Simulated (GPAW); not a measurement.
**N K-edge XANES of wurtzite (AlN)₁₋ₓ(InN)ₓ at x = 0.75**

Aim: the N K edge in wurtzite (AlN)₁₋ₓ(InN)ₓ at x = 0.75, one member of a composition series.

Main program and level: GPAW 26.7.0; X-ray absorption from dipole matrix elements to empty bands, plane-wave PAW PBE.

### Step 1. The structure

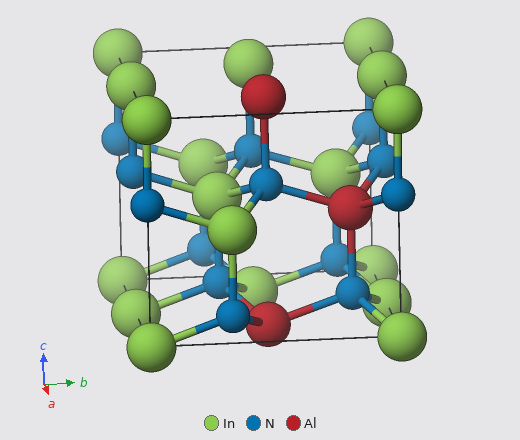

The cell as given, slightly off an axis (indium green, nitrogen blue, aluminium red). Some periodic images of atoms are drawn too.

The cell holds 16 atoms: 6 In, 8 N and 2 Al. Cell: a = 6.873 Å, b = 5.953 Å, c = 5.523 Å, α = 90.0°, β = 90.0°, γ = 90.0°. 16-atom wurtzite cell, 6 of 8 Al sites taken by In at random, lattice constants typed for the ends and interpolated (Vegard).

As a file:

```xyz
16
Lattice="6.8735 0.0000 0.0000 0.0000 5.9526 0.0000 0.0000 0.0000 5.5228" Properties=species:S:1:pos:R:3 pbc="T T T"
In    0.0018    0.0207    5.5072
N     6.8671    1.9725    0.6583
In    0.0211    1.9913    2.7507
N     6.8594    5.9498    3.4317
In    1.7276    2.9492    0.0106
N     1.7277    4.9624    0.6854
In    1.7103    4.9658    2.7796
N     1.7102    2.9669    3.4168
In    3.4432    5.9480    5.5204
N     3.4156    1.9980    0.6720
In    3.4356    1.9777    2.7536
N     3.4151    0.0043    3.4356
Al    5.1570    2.9636    0.0121
N     5.1418    4.9851    0.6863
Al    5.1516    4.9716    2.7532
N     5.1692    2.9832    3.4177
```

### Step 2. Relaxation

The cell was built by hand, so its atoms are relaxed first: near-edge features follow bond lengths closely.

File relax.py:

```python
import numpy as np
from ase import Atoms
from ase.parallel import parprint, paropen
from gpaw import GPAW, PW, FermiDirac, Mixer, MixerDif, setup_paths
from ase.optimize import BFGS

atoms = Atoms('InNInNInNInNInNInNAlNAlN',
    cell=[[6.8735, 0, 0],
     [0, 5.952626, 0],
     [0, 0, 5.52275]],
    scaled_positions=[[0.000256, 0.003471, 0.997182],
     [0.999065, 0.33137, 0.119193],
     [0.003068, 0.334528, 0.498068],
     [0.997953, 0.999522, 0.621376],
     [0.251343, 0.495451, 0.001922],
     [0.251351, 0.833647, 0.124104],
     [0.248819, 0.834224, 0.503297],
     [0.248807, 0.498412, 0.618683],
     [0.500938, 0.999228, 0.999583],
     [0.496929, 0.335658, 0.12168],
     [0.499835, 0.332239, 0.498599],
     [0.496853, 0.000717, 0.622086],
     [0.750269, 0.497861, 0.002186],
     [0.748064, 0.837464, 0.124274],
     [0.749487, 0.8352, 0.498517],
     [0.752042, 0.501163, 0.618846]],
    pbc=True)
atoms.calc = GPAW(legacy_gpaw=True, mode=PW(500, force_complex_dtype=True), xc='PBE', setups={},
    kpts={'size': (3, 3, 3), 'gamma': True}, occupations=FermiDirac(0.08),
    charge=0, mixer=Mixer(0.1, 5, 50), maxiter=150,
    convergence={'density': 0.0001, 'eigenstates': 1e-6}, txt='relax.txt')
steps = []
opt = BFGS(atoms, logfile='-')
opt.attach(lambda: steps.append([atoms.get_potential_energy(), float(np.linalg.norm(atoms.get_forces(), axis=1).max())]))
done = opt.run(fmax=0.05, steps=30)
out = dict(done=bool(done), steps=steps, frac=atoms.get_scaled_positions().tolist())
import json
with paropen('out.json', 'w') as f:
    json.dump(out, f)
```

The run is started by

```bash
$ OMP_NUM_THREADS=1 mpirun -n 4 gpaw python relax.py
```

Numbers of over 12 decimals in the logs are rounded to 6 here.

Log:

```text
Input parameters:
  convergence: {density: 0.0001,
                eigenstates: 1e-06}
  kpts: {gamma: True,
         size: (3, 3, 3)}
  maxiter: 150
  mixer: {backend: pulay,
          beta: 0.1,
          method: separate,
          nmaxold: 5,
          weight: 50}
  mode: {ecut: 500.0,
         force_complex_dtype: True,
         name: pw}
  occupations: {fixmagmom: False,
                name: fermi-dirac,
[...]
Forces in eV/Ang:
[...]
14 Al    0.00506    0.01339    0.01052
 15 N     0.00116    0.01258    0.01877
Step     Time          Energy          fmax
BFGS:    0 01:58:52      -88.050966        3.377544
BFGS:    1 01:59:23      -88.828987        2.747773
BFGS:    2 02:00:09      -90.347413        1.277118
BFGS:    3 02:00:34      -90.461675        0.932704
[...]
BFGS:   12 02:03:45      -90.635188        0.141712
BFGS:   13 02:04:04      -90.638013        0.034332
[key lines of the parts left out:]
Converged after 6 iterations.
Dipole moment: (26.902873, 15.271451, -6.984539) |e|*Ang
Free energy:    -90.638013
Fermi level: 6.80558
```

It took 6 min on 4 MPI ranks of Arm Neoverse V1, shared host; peak memory 0.34 GiB; 24 min of CPU time.

In 13 steps the energy fell by 2589 meV (energies extrapolated to zero smearing) and the largest force to 0.034 eV/Å. Atom 14 (N; the text counts from 1, the script from 0) is among those that moved most, by 0.30 Å.

### Step 3. Ground state of the crystal

A plain self-consistent run shows whether there is a gap, which decides the set-up of the core-hole run.

File scf.py:

```python
import numpy as np
from ase import Atoms
from ase.parallel import parprint, paropen
from gpaw import GPAW, PW, FermiDirac, Mixer, MixerDif, setup_paths
from gpaw.test import gen
setup_paths.insert(0, '.')
gen('N', name='nch1s', xcname='PBE', corehole=(1, 0, 0), write_xml=True)
from gpaw.mpi import world
world.barrier()

atoms = Atoms('InNInNInNInNInNInNAlNAlN',
    cell=[[6.8735, 0, 0],
     [0, 5.952626, 0],
     [0, 0, 5.52275]],
    scaled_positions=[[0.9838842, 0.996047, 0.0003713],
     [0.9737982, 0.3462618, 0.1060995],
     [0.9841738, 0.3377814, 0.5002374],
     [0.9734234, 0.9876664, 0.6061437],
     [0.2498517, 0.4961666, 0.0031508],
     [0.2496372, 0.8431492, 0.1121584],
     [0.2494773, 0.8376327, 0.5032688],
     [0.2499063, 0.4905743, 0.6121197],
     [0.5153066, 0.9960826, 0.0005269],
     [0.5260028, 0.3461542, 0.106245],
     [0.5156524, 0.3376119, 0.5004612],
     [0.5256549, 0.9874147, 0.6063051],
     [0.7498311, 0.5091856, 0.0005741],
     [0.7497162, 0.7963962, 0.1547412],
     [0.749558, 0.8246337, 0.500673],
     [0.7498669, 0.5373266, 0.6546832]],
    pbc=True)
atoms.calc = calc = GPAW(legacy_gpaw=True, mode=PW(500, force_complex_dtype=True), xc='PBE', setups={1: 'nch1s'},
    kpts={'size': (4, 4, 5), 'gamma': True}, occupations=FermiDirac(0.05),
    charge=0, mixer=Mixer(0.1, 5, 50), maxiter=150,
    convergence={'density': 0.0001, 'eigenstates': 1e-6}, txt='scf.txt')
energy = atoms.get_potential_energy() + calc.get_reference_energy()
ef = calc.get_fermi_level()
out = dict(energy=energy, fermi=ef, forces=atoms.get_forces().tolist())
parprint(f'all-electron energy {energy:.4f} eV, Fermi level {ef:.4f} eV')
ev = np.array([[calc.get_eigenvalues(k, s) for k in range(len(calc.get_ibz_k_points()))] for s in range(calc.get_number_of_spins())])
out['homo'], out['lumo'], out['counts'] = ev[ev < ef].max(), ev[ev > ef].min(), sorted(set((ev < ef).sum((0, 2)).tolist()))
out['filled'] = (ev[:, 0] < ef).sum(1).tolist()
import json
with paropen('out.json', 'w') as f:
    json.dump(out, f)
```

The run is started by

```bash
$ OMP_NUM_THREADS=1 mpirun -n 4 gpaw python scf.py
```

Log:

```text
Input parameters:
  convergence: {density: 0.0001,
                eigenstates: 1e-06}
  kpts: {gamma: True,
         size: (4, 4, 5)}
  maxiter: 150
  mixer: {backend: pulay,
          beta: 0.1,
          method: separate,
          nmaxold: 5,
          weight: 50}
  mode: {ecut: 500.0,
         force_complex_dtype: True,
         name: pw}
  occupations: {fixmagmom: False,
                name: fermi-dirac,
                width: 0.05}
  setups: {1: nch1s}
  xc: PBE

Initialize ...

[... PAW data sets ...]

Reference energy: -984913.136618  # eV

Spin-paired calculation

[... convergence settings ...]
Symmetries present (total): 1
  [... symmetry matrices ...]

80 k-points: 4 x 4 x 5 Monkhorst-Pack grid + [1/8,1/8,0.000000]
42 k-points in the irreducible part of the Brillouin zone
       k-points in crystal coordinates                weights
   0:     0.00000000    0.00000000    0.00000000          1/80
   1:     0.00000000    0.00000000    0.20000000          2/80
   2:     0.00000000    0.00000000    0.40000000          2/80
   3:     0.00000000    0.25000000   -0.40000000          2/80
   4:     0.00000000    0.25000000   -0.20000000          2/80
   5:     0.00000000    0.25000000    0.00000000          2/80
   6:     0.00000000    0.25000000    0.20000000          2/80
   7:     0.00000000    0.25000000    0.40000000          2/80
   8:     0.00000000    0.50000000    0.00000000          1/80
   9:     0.00000000    0.50000000    0.20000000          2/80
          ...
  41:     0.50000000    0.50000000    0.40000000          2/80

Wave functions: Plane wave expansion
  Cutoff energy: 500.000 eV
  Number of coefficients (min, max): 5697, 5780
  Pulay-stress correction: 0.000000 eV/Ang^3 (de/decut=0.000000)
  Using FFTW library
  Wavefunction extrapolation:
    Improved wavefunction reuse through dual PAW basis

Occupation numbers: Fermi-Dirac:
  width: 0.0500  # eV

Eigensolver
   Davidson(niter=2)

Densities:
  Coarse grid: 36*32*30 grid
  Fine grid: 72*64*60 grid
  Total Charge: 0.000000

Density mixing:
  Method: separate
  Backend: pulay
  Linear mixing parameter: 0.1
  old densities: 5
  Width of damping distribution: 1.1
  Damping of long wavelength oscillations: 50

[... Hamiltonian set-up ...]
Number of atoms: 16
Number of atomic orbitals: 94
Number of bands in calculation: 79
Number of valence electrons: 124
Bands to converge: occupied

... initialized

Initializing position-dependent things.

Density initialized from atomic densities
Creating initial wave functions:
  79 bands from LCAO basis set

Positions:
   0 In     6.762728    5.929095    0.002051    ( 0.0000,  0.0000,  0.0000)
   1 N      6.693402    2.061167    0.585961    ( 0.0000,  0.0000,  0.0000)
   2 In     6.764719    2.010686    2.762686    ( 0.0000,  0.0000,  0.0000)
   3 N      6.690826    5.879209    3.347580    ( 0.0000,  0.0000,  0.0000)
   4 In     1.717356    2.953494    0.017401    ( 0.0000,  0.0000,  0.0000)
   5 N      1.715881    5.018952    0.619423    ( 0.0000,  0.0000,  0.0000)
   6 In     1.714782    4.986114    2.779428    ( 0.0000,  0.0000,  0.0000)
[...]
13 N      5.153174    4.740649    0.854597    ( 0.0000,  0.0000,  0.0000)
  14 Al     5.152087    4.908736    2.765092    ( 0.0000,  0.0000,  0.0000)
  15 N      5.154210    3.198504    3.615652    ( 0.0000,  0.0000,  0.0000)

Unit cell:
           periodic     x           y           z      points  spacing
  1. axis:    yes    6.873500    0.000000    0.000000    36     0.1909
  2. axis:    yes    0.000000    5.952626    0.000000    32     0.1860
  3. axis:    yes    0.000000    0.000000    5.522750    30     0.1841

  Lengths:   6.873500   5.952626   5.522750
  Angles:   90.000000  90.000000  90.000000

Effective grid spacing dv^(1/3) = 0.1870

iter:   1  -106.314377
iter:   2   -98.023106   -1.04  -0.82
iter:   3   -90.802699   -0.62  -0.94
iter:   4   -90.710941   -1.73  -1.35
iter:   5   -90.676249   -2.64  -1.63
iter:   6   -90.660329c  -3.17  -2.24
iter:   7   -90.660519c  -3.86  -2.48
iter:   8   -90.659636c  -4.22  -2.70
iter:   9   -90.659477c  -4.56  -2.99
iter:  10   -90.659433c  -5.74  -3.14
iter:  11   -90.659464c  -5.93  -3.24
iter:  12   -90.659528c  -5.57  -3.39
iter:  13   -90.659526c  -6.13c -3.63
iter:  14   -90.659536c  -6.51c -3.70
iter:  15   -90.659533c  -6.49c -3.77
iter:  16   -90.659536c  -6.76c -3.97
iter:  17   -90.659535c  -7.49c -4.18c

Converged after 17 iterations.

Dipole moment: (26.904285, 15.275066, -6.988153) |e|*Ang

Energy contributions relative to reference atoms: (reference = -984913.136618)

Kinetic:       +175.037890
Potential:     -151.042247
External:        +0.000000
XC:            -114.627427
Entropy (-ST):   -0.000158
Local:           -0.027672
SIC:             +0.000000
--------------------------
Free energy:    -90.659614
Extrapolated:   -90.659535

Showing only first 2 kpts
 Kpt  Band  Eigenvalues  Occupancy
  0    60      6.43075    1.99834
  0    61      6.50099    1.99324
  0    62      7.02044    0.01799
  0    63      9.69660    0.00000

  1    60      6.33101    1.99977
  1    61      6.41942    1.99867
  1    62      7.95406    0.00000
  1    63      9.68989    0.00000

Fermi level: 6.78533

Gap: 0.519 eV
Transition (v -> c):
  (s=0, k=0, n=61, [0.00, 0.00, 0.00]) -> (s=0, k=0, n=62, [0.00, 0.00, 0.00])
No difference between direct/indirect transitions

Forces in eV/Ang:
  0 In    0.00964   -0.00572    0.00643
  1 N    -0.01882   -0.00042   -0.01095
  2 In    0.00438    0.00995    0.01135
  3 N    -0.00857   -0.00839   -0.00756
  4 In    0.00491   -0.02133   -0.01565
  5 N    -0.00167   -0.00041   -0.01757
  6 In    0.00657    0.01786   -0.02102
[...]
13 N    -0.00470   -0.01032    0.00816
 14 Al    0.00524    0.01489    0.01542
 15 N    -0.00025    0.00690    0.00932
Scalar-relativistic atomic PBE calculation for N (Nitrogen, Z=7)
Core hole in 1s state (1s occupation: 2.0)
300 radial gridpoints.
|------------------------------------------------|
|------------------------------------------------|
[... the atom generator's iteration count ...]

Energy contributions:
-------------------------
Kinetic:      +54.339986
XC:            -6.566540
Potential:   -102.225710
-------------------------
Total:        -54.452265

state      eigenvalue         ekin         rmax
-----------------------------------------------
1s^2.0 :   -14.137683    22.057244        0.148
2s^2.0 :    -0.682897     2.376541        1.013
2p^3.0 :    -0.260504     1.824138        0.974
-----------------------------------------------
(units: Bohr and Hartree)

Generating PAW setup
Kinetic energy of the core from tauc = 44.141722
Cutoffs:
rc(s)=1.140
rc(p)=1.000
rc(d)=1.090
rc(vbar)=1.120
rc(comp)=1.090
rc(nct)=1.140

Kinetic energy of the core states: 44.114489
Charge: 0.0
Core electrons: 2.0
Valence electrons: 5.0
Pseudo-core charge: 0.012446
Shape function alpha=8.417
Pseudo-electron charge 5.019651
state    eigenvalue         norm
--------------------------------
2s(2) :    -0.682897     1.073459
*s    :     0.317103
2p(3) :    -0.260504     0.953429
*p    :     0.739496
*d    :     0.000000
--------------------------------

Diagonalizing with gridspacing h=0.050

state   all-electron     PAW
-------------------------------
2s:      -0.682897    -0.683965
2p:      -0.260504    -0.262602
*d:                    0.047814
*f:                    0.075943
-------------------------------
all-electron energy -985003.7962 eV, Fermi level 6.7853 eV
```

It took 2.5 min on 4 MPI ranks; peak memory 0.41 GiB.

The mesh shows a gap of 0.52 eV. The excited electron is kept all the same, so that all members of the series, with or without a gap, are treated alike.

### Step 4. Cell without a hole, the energy reference

The photon energy needs a difference of total energies, so the cell and mesh of the coming hole run are first run without a hole.

scf.py: that of step 3 with these lines changed.

```diff
@@ -32,3 +32,3 @@
 atoms.calc = calc = GPAW(legacy_gpaw=True, mode=PW(500, force_complex_dtype=True), xc='PBE', setups={1: 'nch1s'},
-    kpts={'size': (4, 4, 5), 'gamma': True}, occupations=FermiDirac(0.05),
+    kpts={'size': (3, 3, 3), 'gamma': True}, occupations=FermiDirac(0.02),
     charge=0, mixer=Mixer(0.1, 5, 50), maxiter=150,
```

Log:

```text
Input parameters:
  convergence: {density: 0.0001,
                eigenstates: 1e-06}
  kpts: {gamma: True,
         size: (3, 3, 3)}
  maxiter: 150
  mixer: {backend: pulay,
          beta: 0.1,
          method: separate,
          nmaxold: 5,
          weight: 50}
  mode: {ecut: 500.0,
         force_complex_dtype: True,
         name: pw}
  occupations: {fixmagmom: False,
                name: fermi-dirac,
[...]
2s(2) :    -0.682897     1.073459
*s    :     0.317103
2p(3) :    -0.260504     0.953429
*p    :     0.739496
*d    :     0.000000
--------------------------------

Diagonalizing with gridspacing h=0.050

state   all-electron     PAW
-------------------------------
2s:      -0.682897    -0.683965
2p:      -0.260504    -0.262602
*d:                    0.047814
*f:                    0.075943
-------------------------------
all-electron energy -985003.7738 eV, Fermi level 6.7635 eV
[key lines of the parts left out:]
Converged after 16 iterations.
Dipole moment: (26.901181, 15.271519, -6.984698) |e|*Ang
Free energy:    -90.637165
Fermi level: 6.76353
```

It took 58 s on 4 MPI ranks; peak memory 0.32 GiB.

Reference energy: -985003.774 eV with the cores included.

[end of part 1 of 3]

[Banner, clock and machine lines of the logs are left out without a mark of their own.]

[Logs are printed without paths, hosts, clocks, repeated set-up lines and the standing remarks that a program may print on its own settings, such as how far it seeks lower states.]

[Hosts, paths, dates, database ids (printed as entryN), source tags and the programs' standing remarks are cut or masked in the printed files.]

[Lists of maxima count a maximum above −3 eV only where it reaches 4 % of the highest in the window and stands out from its surroundings by 2 % of it (1.5 % where it reaches 55 %); shoulders and weaker maxima are passed over, and of the rest the first, up to two pre-edge ones and the few strongest are named.]
